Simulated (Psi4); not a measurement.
# CAM-B3LYP/def2-SVP run of C4H10O (1-methoxypropane)

What is the vertical singlet–triplet gap of C4H10O (1-methoxypropane) at CAM-B3LYP/def2-SVP? 

The calculation is run with Psi4 1.11.

1 further run of the same task is left out (set aside as unsound or not needed).

## Step 1: Starting point

The species is C4H10O (15 atoms), meant as a singlet with charge 0. As SMILES, `CCCOC`. The shape is that of a PBE0-D4/def2-TZVP optimisation. This is one conformer, not always the lowest.

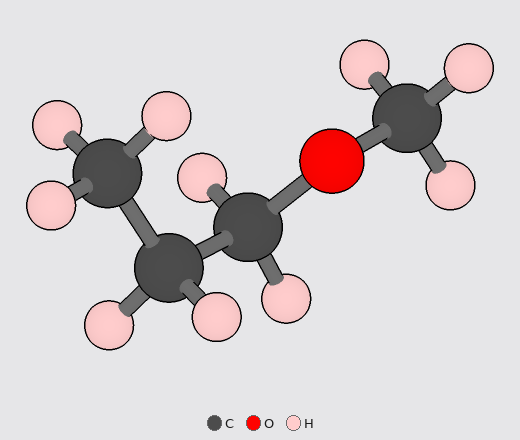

Viewed from a chosen angle; carbon dark grey, oxygen red, hydrogen pink.

## Step 2: Energy and gradient at CAM-B3LYP/def2-SVP

File c4h10o.json:

```json
{
 "schema_name": "qcschema_input",
 "schema_version": 1,
 "molecule": {
  "schema_name": "qcschema_molecule",
  "schema_version": 2,
  "symbols": ["C", "C", "C", "O", "C", "H", "H", "H", "H", "H", "H", "H", "H", "H", "H"],
  "geometry": [-3.00542043, -1.39291713, -1.96191366, -0.70826935, -2.45683293, -0.60943668, 1.26365986, -0.47639996, -0.02494438, 0.23640474, 1.3220524, 1.63631385, 1.94244948, 3.25448633, 2.21513696, -2.4715728, -0.53781606, -3.76679108, -4.39512502, -2.86841528, -2.3508193, -3.91626842, 0.06254993, -0.82051908, 0.18613802, -3.92533911, -1.76065783, -1.2785887, -3.35728743, 1.16369335, 2.94400433, -1.35550055, 0.83318025, 1.88670256, 0.45806961, -1.78106687, 1.00042101, 4.55896428, 3.5024184, 3.65019498, 2.51522547, 3.13996893, 2.52561897, 4.2938357, 0.51306064],
  "molecular_charge": 0,
  "molecular_multiplicity": 1,
  "fix_symmetry": "c1",
  "fix_com": true,
  "fix_orientation": true
 },
 "driver": "gradient",
 "model": {
  "method": "cam-b3lyp",
  "basis": "def2-SVP"
 },
 "keywords": {
  "puream": true,
  "e_convergence": 1e-09,
  "d_convergence": 1e-08,
  "scf_type": "pk",
  "dft_radial_points": 99,
  "dft_spherical_points": 590,
  "scf_properties": ["WIBERG_LOWDIN_INDICES", "QUADRUPOLE", "MULLIKEN_CHARGES"]
 }
}
```

On the command line:

```console
$ psi4 --qcschema c4h10o.json -n 1 --memory 1600MB
```

stdout:

```text
[...]
  Running in c1 symmetry.
[...]
  Nuclear repulsion =  192.703048934648393
[...]
  Multiplicity = 1
[...]
  Nalpha       = 21
  Nbeta        = 21
[...]
    Number of basis functions: 120
[...]
   @RKS iter   1:  -233.07465365903650   -3.45973e-01   6.02971e-03 ADIIS/DIIS
[...]
   @RKS iter  11:  -233.35763857969741   -1.30740e-11   5.07963e-09 DIIS
[...]
    Orbital Energies [Eh]
    ---------------------
    Doubly Occupied:
       1A    -19.199878     2A    -10.298654     3A    -10.297052
       4A    -10.249752     5A    -10.240553     6A     -1.104889
       7A     -0.858972     8A     -0.772699     9A     -0.718162
      10A     -0.649741    11A     -0.562048    12A     -0.552917
      13A     -0.527218    14A     -0.495401    15A     -0.474306
      16A     -0.456749    17A     -0.416353    18A     -0.401985
      19A     -0.397853    20A     -0.375534    21A     -0.317849
[...]
  @RKS Final Energy:  -233.35763857969741
   => Energetics <=
    Nuclear Repulsion Energy =            192.7030489346483932
    One-Electron Energy =                -696.7475982122729192
    Two-Electron Energy =                 295.1389103976902106
    DFT Exchange-Correlation Energy =     -24.4519996997630891
    Empirical Dispersion Energy =           0.0000000000000000
    VV10 Nonlocal Energy =                  0.0000000000000000
    Total Energy =                       -233.3576385796974080
[...]
 Multipole Moments:
 ------------------------------------------------------------------------------------
     Multipole            Electronic (a.u.)      Nuclear  (a.u.)        Total (a.u.)
 ------------------------------------------------------------------------------------
 L = 1.  Multiply by 2.5417464519 to convert [e a0] to [Debye]
 Dipole X            :          1.4555103           -1.0227198            0.4327905
 Dipole Y            :         -3.9540816            3.9907236            0.0366420
 Dipole Z            :         -9.6158236            9.4760316           -0.1397919
 Magnitude           :                                                    0.4562806
 L = 2.  Multiply by 1.3450342976 to convert [e a0^2] to [Debye ang]
 Quadrupole XX       :       -189.6176469          165.2346752          -24.3829717
 Quadrupole XY       :       -110.1596754          111.0901781            0.9305027
[...]
  Mulliken Charges: (a.u.)
   Center  Symbol    Alpha    Beta     Spin     Total
       1     C     3.00332  3.00332  0.00000 -0.00665
       2     C     3.00305  3.00305  0.00000 -0.00610
       3     C     2.90691  2.90691  0.00000  0.18618
       4     O     4.19428  4.19428  0.00000 -0.38856
       5     C     2.90696  2.90696  0.00000  0.18608
       6     H     0.49921  0.49921  0.00000  0.00159
       7     H     0.49479  0.49479  0.00000  0.01043
       8     H     0.48686  0.48686  0.00000  0.02628
       9     H     0.50054  0.50054  0.00000 -0.00109
      10     H     0.49463  0.49463  0.00000  0.01074
      11     H     0.50666  0.50666  0.00000 -0.01332
[...]
  -Total Gradient:
     Atom            X                  Y                   Z
    ------   -----------------  -----------------  -----------------
       1       -0.001876003974     0.001802062379    -0.001364867877
       2        0.000196385366    -0.002937973904     0.001850544627
       3        0.005835890189    -0.001922327591    -0.004685419636
       4       -0.003633724163    -0.000200151533     0.001756029755
       5        0.006835688947     0.005473885188     0.000868560178
       6       -0.001118325003    -0.002226018094     0.004630365358
       7        0.003761834997     0.003685426476     0.001162494487
       8        0.001852770264    -0.003967224273    -0.003164891784
       9       -0.001955569431     0.003839323391     0.002711399710
      10        0.001114318089     0.001970716422    -0.004307622796
      11       -0.004250467256     0.002180620617    -0.001503179235
      12       -0.001926771673    -0.001580434680     0.004135766832
[...]
```

It took 41 s on 1 thread of AMD EPYC 9R45 (Zen 5), shared host; peak memory 0.98 GiB.

## Step 3: The triplet at the same level

File c4h10o.inp:

```
memory 1600 mb

molecule system {
  0 3
  C     -1.590400    -0.737100    -1.038200
  C     -0.374800    -1.300100    -0.322500
  C      0.668700    -0.252100    -0.013200
  O      0.125100     0.699600     0.865900
  C      1.027900     1.722200     1.172200
  H     -1.307900    -0.284600    -1.993300
  H     -2.325800    -1.517900    -1.244000
  H     -2.072400     0.033100    -0.434200
  H      0.098500    -2.077200    -0.931700
  H     -0.676600    -1.776600     0.615800
  H      1.557900    -0.717300     0.440900
  H      0.998400     0.242400    -0.942500
  H      0.529400     2.412500     1.853400
  H      1.931600     1.331000     1.661600
  H      1.336500     2.272200     0.271500
  symmetry c1
}

set {
  basis def2-SVP
  reference uks
  puream true
  e_convergence 1e-09
  d_convergence 1e-08
  scf_type pk
  dft_radial_points 99
  dft_spherical_points 590
  maxiter 200
}

e, wfn = gradient('cam-b3lyp', return_wfn=True)
oeprop(wfn, 'LOWDIN_CHARGES', 'MULLIKEN_CHARGES', 'MAYER_INDICES')
print_variables()
```

On the command line:

```console
$ psi4 -i c4h10o.inp -o c4h10o.out -n 1
```

c4h10o.out, cut to the lines that bear on the results:

```text
[...]
  Running in c1 symmetry.
[...]
  Nuclear repulsion =  192.703048755829911
[...]
  Multiplicity = 3
[...]
  Nalpha       = 22
  Nbeta        = 20
[...]
    Number of basis functions: 120
[...]
   @UKS iter   1:  -232.77082258667932   -4.21423e-02   5.92970e-03 ADIIS/DIIS
[...]
   @UKS iter  20:  -233.07010584859955   -2.04921e-11   8.75275e-09 DIIS
[...]
   @S^2 Observed:                2.005241376E+00
[...]
  @UKS Final Energy:  -233.07010584859955
   => Energetics <=
    Nuclear Repulsion Energy =            192.7030487558299114
    One-Electron Energy =                -694.5890768506823179
    Two-Electron Energy =                 293.1682308519435196
    DFT Exchange-Correlation Energy =     -24.3523086056906806
    Empirical Dispersion Energy =           0.0000000000000000
    VV10 Nonlocal Energy =                  0.0000000000000000
    Total Energy =                       -233.0701058485995532
[...]
 Multipole Moments:
[...]
  -Total Gradient:
     Atom            X                  Y                   Z
    ------   -----------------  -----------------  -----------------
       1       -0.001552946661     0.002767968211     0.001826282695
       2        0.001628512347    -0.009537174948    -0.005347638278
       3        0.045542164507     0.043748888170     0.015946161603
       4       -0.027058376141     0.003337583230     0.012209410265
       5        0.006112282619    -0.045631092629    -0.033205559887
       6       -0.000674218542    -0.002553235241     0.003167714265
       7        0.004693281527     0.005142269772     0.001049925535
       8        0.002760056947    -0.005121266195    -0.002981029499
       9       -0.004816790758     0.006054478420     0.005281462549
      10        0.001148056775     0.003523537377    -0.002383188353
      11       -0.018278317002    -0.006131210350    -0.017884430251
      12       -0.007991053833    -0.020196005705     0.005205823498
[...]
```

Wall time 87 s (1 thread of AMD EPYC 9R45 (Zen 5), shared host); peak memory 0.99 GiB.

## Step 4: What came out

Level: CAM-B3LYP/def2-SVP.

```
                                        quantity          value
                           singlet: total energy  -233.35764 Eh
                          singlet: dipole moment         1.16 D
                            singlet: HOMO energy       -8.65 eV
                            singlet: LUMO energy        2.76 eV
                          singlet: HOMO–LUMO gap       11.41 eV
               singlet: largest force on an atom     0.453 eV/Å
                           triplet: total energy  -233.07011 Eh
                          triplet: dipole moment         0.92 D
     triplet: HOMO energy (highest over α and β)       -1.09 eV
                                   triplet: ⟨S²⟩          2.005
               triplet: largest force on an atom     3.349 eV/Å
vertical energy of the triplet above the singlet       7.824 eV
```

**Reading.** At this shape the triplet lies 7.82 eV (755 kJ/mol) above the singlet. The largest force (singlet) is 0.45 eV/Å: the shape isn't a stationary point for this species at this level.
